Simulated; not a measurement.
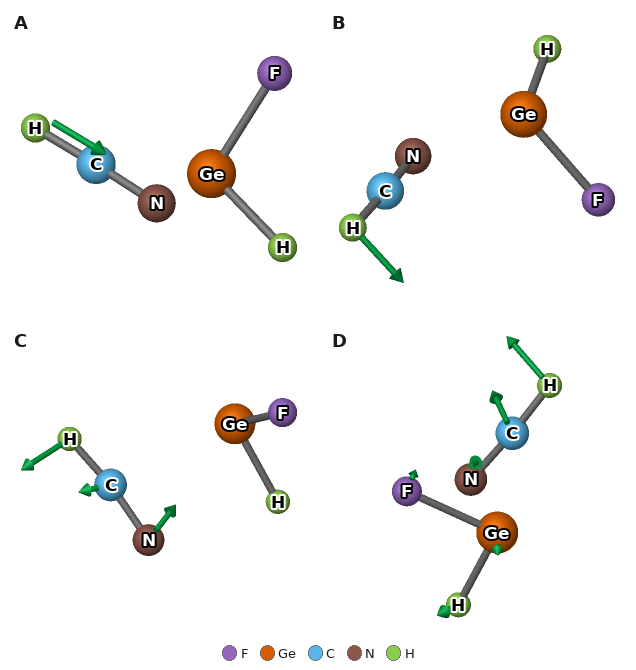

4 normal modes of one molecule or complex, as arrows. Harmonic vibrations computed with RKS PBE0-D4/def2-TZVP at a stationary point of the same level.

Question: Match the panels to the wavenumbers 67 cm⁻¹, 231 cm⁻¹, 773 cm⁻¹, 3421 cm⁻¹.

Answer: A: 3421 cm⁻¹, C–H stretching
B: 773 cm⁻¹
C: 231 cm⁻¹
D: 67 cm⁻¹

Time and hardware: the PBE0-D4/def2-TZVP vibrational analysis behind this (6 atoms in its input) took 65 s (wall time) on 2 threads of Arm Neoverse V2. The host was shared, so the time is rough. The program was a development build.
